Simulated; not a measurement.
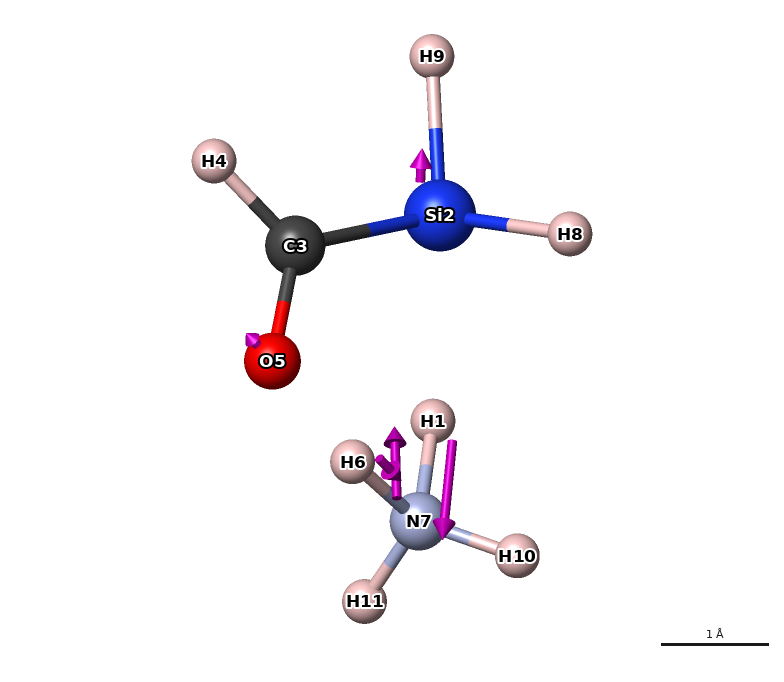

Arrows show the forces on the atoms, 0.7 Å of arrow for 1 eV/Å; forces under a tenth of the largest aren't drawn. Level of theory: PBE0-D4/def2-SVP.

### On which atom is the force largest, and how large is it?

On H1: 1.46 eV/Å.

### Along which bond is the force strongest?

H1–N7, now 1.186 Å: the forces pull its atoms together, so a first step downhill shortens it.

List the force components in the frame of the picture (x right, y up, z towards the viewer), in eV/Å.

```csv
atom,Fx,Fy,Fz
H1,−0.13,−1.32,0.60
Si2,0.02,0.46,0.06
C3,0.03,−0.01,−0.01
H4,−0.03,0.03,0.01
O5,−0.15,0.16,0.12
H6,0.30,−0.31,−0.32
N7,−0.03,0.96,−0.47
H8,−0.01,0.00,0.00
H9,0.00,0.01,0.00
H10,0.00,0.01,0.01
H11,−0.01,0.00,0.01
```

Run time: the PBE0-D4/def2-SVP run behind this (11 atoms in its input) took 1.9 min of wall time on 4 threads of Intel Xeon at 2.5 GHz. The host was shared, so the time is rough. The program was a development build.
